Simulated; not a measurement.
BH3ClF: several calculations on one system

Part 1: Relaxation

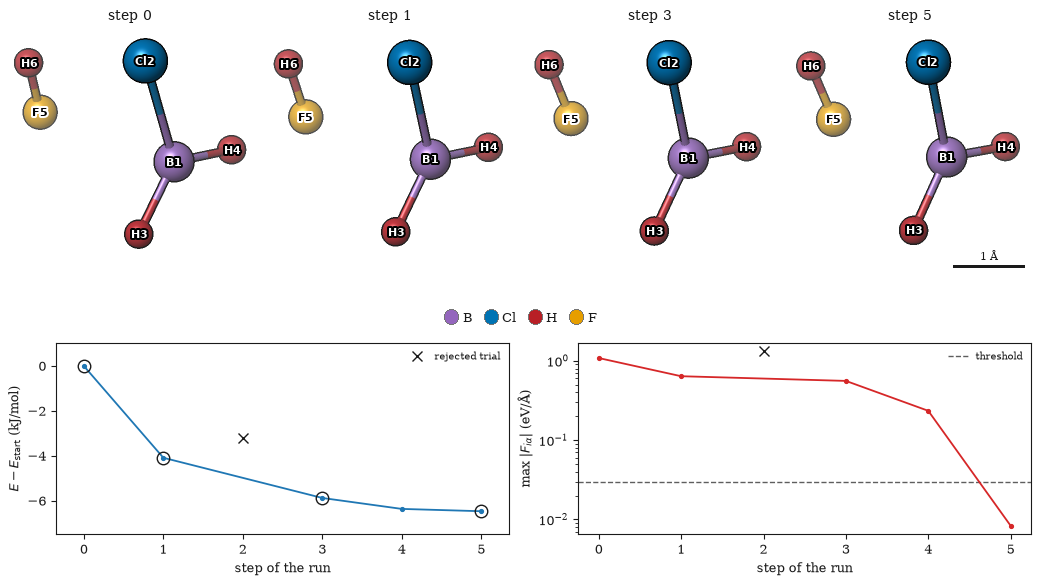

Frames of a relaxation of BH3ClF, marked on the history of the run. A ball-and-stick model, seen from a free direction.

The run was meant to prepare an end point of a later path (reaction) calculation, from a guessed geometry; whether the relaxed structure still is that end point isn't judged here.

Level of theory: RKS BHLYP-D4/6-31G*.

The input:
```yaml
crystal:
  periodic: [false, false, false]
  atoms:
    - { symbol: B, position_ang: [-0.005816, 0.28327, 0.055116] }
    - { symbol: Cl, position_ang: [-0.014901, 0.609619, 1.850738] }
    - { symbol: H, position_ang: [1.044064, 0.274338, -0.475841] }
    - { symbol: H, position_ang: [-1.053729, 0.208021, -0.474433] }
    - { symbol: F, position_ang: [0.072964, -2.167049, 0.614509] }
    - { symbol: H, position_ang: [0.077717, -1.9374, 1.51061] }
basis:
  gaussian: { orbitals: "6-31G*" }
hamiltonian:
  xc: { name: BHLYP }
  dispersion: d4
relax:
  f_tol: 0.03
  max_steps: 50
```

Run as
```bash
dft run input.yaml --threads 1 --pin off --max-ram 2048MiB --backend cpu --events-out ev --progress --plain --runs-dir out
```

Describe the path.

Answer. The energy falls by 6.46 kJ/mol in 4 accepted moves (5 points after the start). The largest force component goes from 1.1 to 0.0083 eV/Å. The line search rejected the trial step at point 2 of the run, counted from 0. F5 moves most after the best rigid fit: 0.25 Å. By element the largest moves are F 0.25 Å, B 0.13 Å, H 0.11 Å, Cl 0.06 Å. Near-neighbour distances that change, for instance: B1–F5 2.515 → 2.142 Å, B1–Cl2 1.825 → 1.783 Å, F5–H6 0.925 → 0.930 Å. Among the angles between lasting bonds that change: H3–B1–H4 126.2° → 124.2°. The run took 13 s on 1 thread of Arm Neoverse V1, on a shared host, peak memory 0.12 GiB. From step 0 to 1: F5 moves most (0.11 Å), energy −4.08 kJ/mol. From step 1 to 3: F5 moves most (0.10 Å), energy −1.79 kJ/mol. From step 3 to 5: F5 moves most (0.05 Å), energy −0.59 kJ/mol.

Limits of the set-up: the start holds two separate molecules, 2.5 Å apart at their closest, whose relative position is a soft coordinate.

Part 2: Relaxation

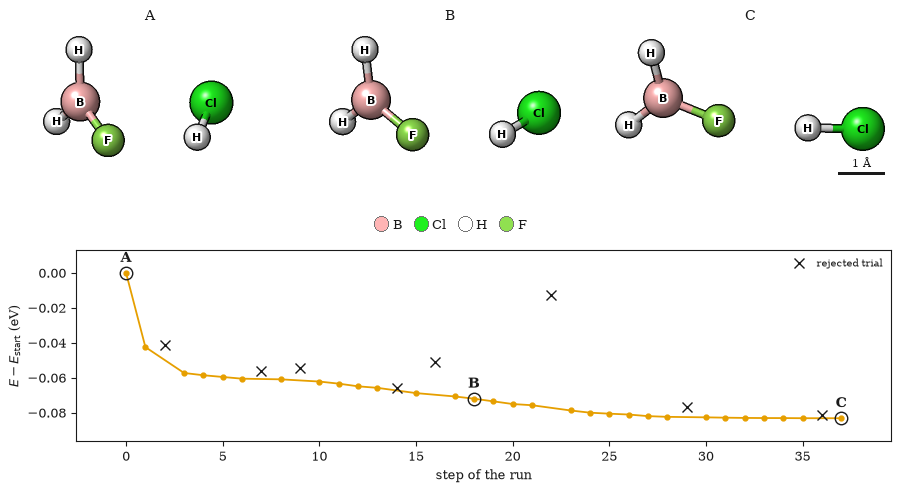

Frames of a relaxation of BH₃ClF, marked on the history of the run. Style: ball-and-stick. Shown from a free direction.

The run was meant to prepare an end point of a later path (reaction) calculation, from a guessed geometry; whether the relaxed structure still is that end point isn't judged here.

All numbers below come from RKS BHLYP-D4/6-31G* in the program. (no spin polarisation; force threshold 0.03 eV/Å; at most 50 steps)

Describe the path.

Answer. The atom that moves furthest after the best rigid fit is the Cl atom (1.30 Å). By element the largest moves are Cl 1.30 Å, F 0.80 Å, H 0.69 Å, B 0.39 Å. Among the contacts that change: Cl–H 1.324 → 1.278 Å. The energy falls by 0.083 eV in 29 accepted moves (37 points after the start). Largest force component: 1.3 eV/Å at the start, 0.0084 eV/Å at the end. The line search rejected the trial steps at points 2, 7, 9, 14, 16, 22, 29, 36 of the run, counted from 0. The forces were under the threshold at step 18 (counted from 0), but the run went on from there. Cost: 67 s on 1 thread of Arm Neoverse V1, on a shared host, peak memory 0.12 GiB. From step 0 to 18: the Cl atom moves most (0.65 Å), energy −0.072 eV. From step 18 to 37: the Cl atom moves most (0.67 Å), energy −0.011 eV.

Part 3: Path

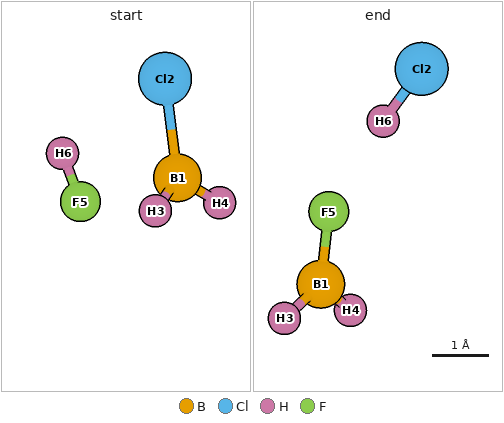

The two relaxed end points of a path for BH₃ClF. A ball-and-stick model, seen at a tilt.

Computed with RKS BHLYP-D4/6-31G*.

Run with 7 movable images; climbing image; force threshold 0.05 eV/Å; iteration limit 60.

Start:
```xyz
6

B    -0.0014    0.1684    0.1237
Cl   -0.0147    0.6683    1.8349
H     1.0389    0.1825   -0.4296
H    -1.0426    0.1129   -0.4254
F     0.0697   -1.9345    0.5237
H     0.0703   -1.9268    1.4534
```

End:
```xyz
6

B     0.0111   -0.2174   -0.7963
Cl    0.0341   -0.8320    3.6718
H     1.0503    0.0787   -1.2826
H    -1.0496    0.0152   -1.2701
F     0.0374   -0.8572    0.3610
H     0.0370   -0.9165    2.3970
```

Predict the minimum-energy path and its barrier.

Answer. The highest point, image 2, lies 13.8 kcal/mol above the start and 28.4 kcal/mol above the end; the end is at −14.6 kcal/mol relative to the start. Breaking: B1–Cl2 (1.78 → 2.06 at the top → 4.51 Å), F5–H6 (0.93 → 1.18 at the top → 2.04 Å). Forming: B1–F5 (2.14 → 1.52 at the top → 1.32 Å), Cl2–H6 (2.62 → 1.54 at the top → 1.28 Å). The band is converged.

Energies of the converged images:

| image | path (Å) | E (kcal/mol) |
| --- | --- | --- |
| 0 | 0.00 | 0.0 |
| 1 | 0.50 | 2.8 |
| 2 | 1.00 | 13.8 |
| 3 | 1.53 | -5.7 |
| 4 | 2.07 | -13.2 |
| 5 | 2.60 | -14.1 |
| 6 | 3.14 | -14.4 |
| 7 | 3.67 | -14.6 |
| 8 | 4.21 | -14.6 |

The geometry at the top of the path:

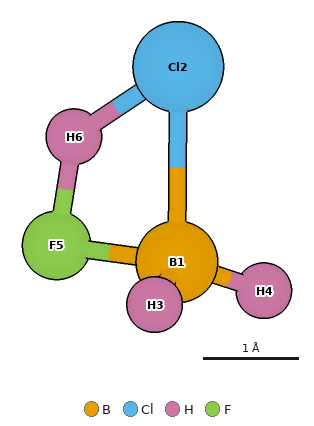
